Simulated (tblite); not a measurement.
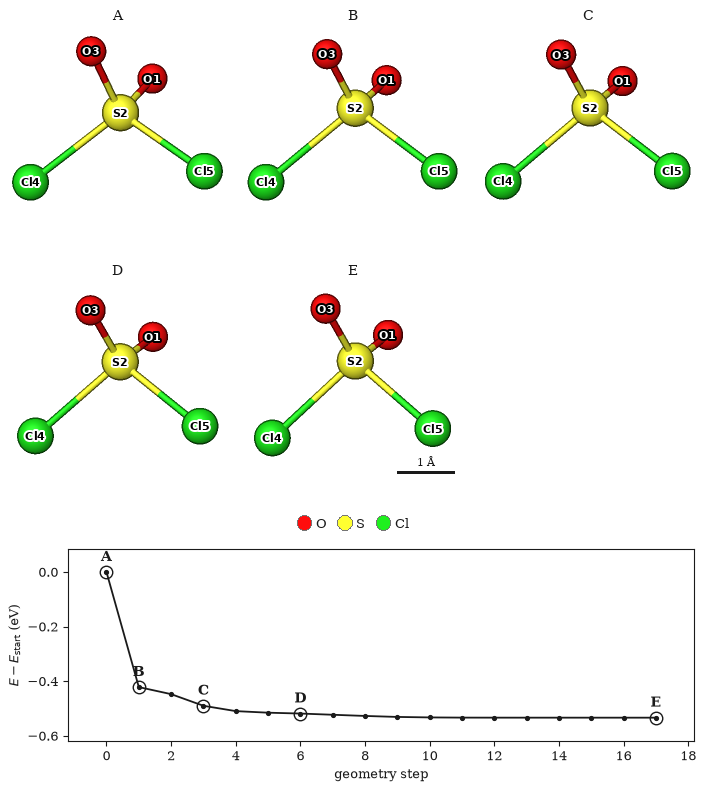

Frames of a relaxation of SO$_{2}$Cl$_{2}$, marked on the history of the run. The picture is a ball-and-stick view, seen at a tilt.

Method: GFN2-xTB geometry optimisation, gas phase in tblite 0.8.0. 

Describe the path.

Answer. After 17 geometry steps the energy has fallen by 0.533 eV. The largest move after the best rigid fit is that of Cl4, 0.14 Å. By element the largest moves are Cl 0.14 Å, S 0.12 Å, O 0.04 Å. Some distances before and after: S2–O3 1.519 → 1.418 Å, O1–S2 1.485 → 1.418 Å, S2–Cl4 2.072 → 2.039 Å, S2–Cl5 2.049 → 2.038 Å. Bond angles that change, for instance: Cl4–S2–Cl5 112.4° → 101.1°, O1–S2–O3 110.9° → 120.7°. From step 0 to 1: S2 moves most (0.08 Å), energy −0.421 eV. From step 1 to 3: Cl4 moves most (0.05 Å), energy −0.068 eV. From step 3 to 6: Cl4 moves most (0.05 Å), energy −0.028 eV. From step 6 to 17: Cl atoms move most (0.06 Å), energy −0.015 eV.

Cost: the GFN2-xTB geometry optimisation behind this (5 atoms in its input) took 0.06 s on one thread of Arm Neoverse V2, with a peak memory of 0.18 GiB. The host was shared with other jobs.
